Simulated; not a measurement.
# A thicker film of ZnSe (110) from five thinner ones

In a field along its normal an insulating film takes a dipole p. Written as a length, p/(ε₀AE), it should grow by 1 − 1/ε for each ångström added.

**Method.** Plane waves with PAW datasets (the program's set soft_2), PBEsol; zincblende films relaxed at a bulk in-plane lattice constant near the measured one, then held in weak fields of both signs with a dipole correction (A is the cell's area, E the outer field).

| run | distance between the outer atoms (Å) | p/(ε₀AE) (Å) |
| --- | --- | --- |
| 5 units | 8.236 | 8.978 |
| 6 units | 10.243 | 10.700 |
| 8 units | 14.202 | 14.125 |
| 9 units | 16.180 | 15.839 |
| 12 units | 22.125 | 20.983 |
| 16 units | 30.054 | ? |

Q: Estimate the withheld value from the rows shown.

A least-squares line through the 5 rows shown has slope 0.8647 and intercept 1.8487; no row lies more than 0.008 Å off it. That slope means ε = 1/(1 − 0.8647) = 7.39. At 30.054 it gives 0.8647 × 30.054 + 1.8487 = 27.836 Å, beyond the rows fitted. Rounding and scatter of the rows alone allow about ±0.017 Å there.

The run itself gives 27.848 Å: a miss of +0.012 Å, or 0.0 % of the value. The length is met to within 1 %, though ε is more sensitive than the length: the two thickest films give ε = 7.45.

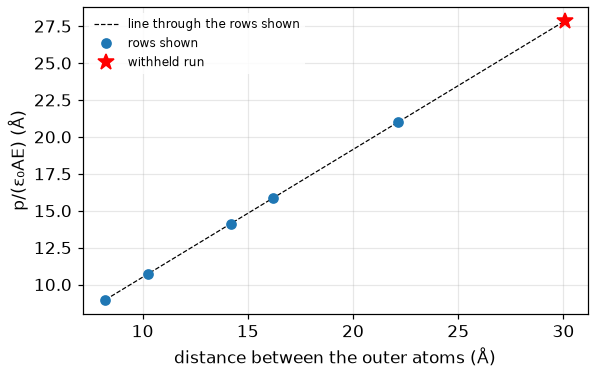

The fit and the withheld run.

**Limits.** This is the electronic response alone. A unit is one step of the cut along the normal (a plane, a pair of planes or a cell), and the layers relax along it, away from their bulk spacing where the functional's lattice constant differs from the one held.

Wall times in the study that this comes from, which may hold more runs than are used here (PBEsol, ZnSe, k-mesh 8×6×1, cutoff 420 eV), all on 16 threads of Arm Neoverse V1, shared host:

| run | atoms | runs | wall time |
| --- | --- | --- | --- |
| relaxation of atoms | 10 | 3 | 29 to 60 s each |
| SCF | 10 | 3 | 15 to 17 s each |
| relaxation of atoms | 12 | 1 | 85 s |
| SCF | 12 | 3 | 23 to 24 s each |
| relaxation of atoms | 16 | 3 | 70 s to 2.5 min each |
| SCF | 16 | 3 | 38 to 43 s each |
| relaxation of atoms | 18 | 1 | 3 min |
| SCF | 18 | 3 | 44 to 51 s each |
| relaxation of atoms | 24 | 3 | 2.6 to 5.3 min each |
| SCF | 24 | 3 | 81 to 90 s each |
| relaxation of atoms | 32 | 1 | 11 min |
| SCF and DOS | 32 | 1 | 2.5 min |
| SCF | 32 | 2 | 2.6 min each |
